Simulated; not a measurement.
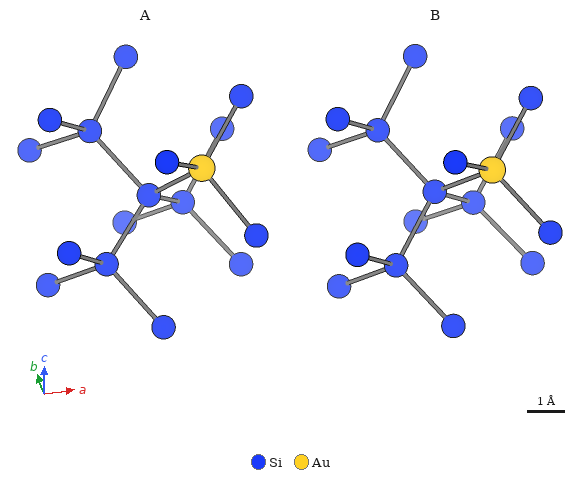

Two geometries of a defect cell of composition Si63Au (cell charge −1), drawn at one scale. One is the start of a relaxation, the other its converged end. The picture is a ball-and-stick view of the atoms within 4.2 Å of the atom that moves most (axes of the cell of the calculation (origin shifted)), seen from a free direction.

The calculation used an electronic-structure code, DFT, PBEsol, PAW, plane waves. (plane-wave cutoff 420 eV; k-point mesh 1 × 1 × 1; mesh shifted by (0.25, 0.25, 0.25); no spin polarisation; atoms relaxed in a fixed cell; force threshold 0.03 eV/Å; at most 80 steps)

Which geometry has the lower energy?

Structure A is the relaxed one. The atom that moves furthest is a Si atom (0.15 Å along [2 −1 −2]). Largest moves by element: Si 0.15 Å, Au 0.05 Å. The cell stays as it was. Near-neighbour distances that change, for instance: Si–Si 2.317 → 2.405 Å, Au–Si 2.293 → 2.364 Å, Si–Si 2.377 → 2.326 Å, Si–Si 2.307 → 2.350 Å. Bond angles that change, for instance: Si–Au–Si 107.9° → 100.3°, Si–Si–Si 112.3° → 104.9°, Si–Si–Au 107.7° → 101.8°. The energy falls by 0.664 eV per cell of the calculation in 7 geometry steps. The largest force component goes from 0.96 to 0.013 eV/Å.

Limits of the set-up: the cell is charged, on a uniform background, and energies carry no finite-size correction.

Time and hardware: the PBEsol relaxation behind this (64 atoms in its input) took 8.4 s of wall time on one NVIDIA GB300 GPU, with 8 threads of Arm Neoverse V2. Launch command: `dft run in.yaml --threads 8 --pin off --max-ram 118750MiB --runs-dir r --events-out ev --progress --plain --backend cuda --devices 0,`. The host was shared with other jobs. The program was a development build.
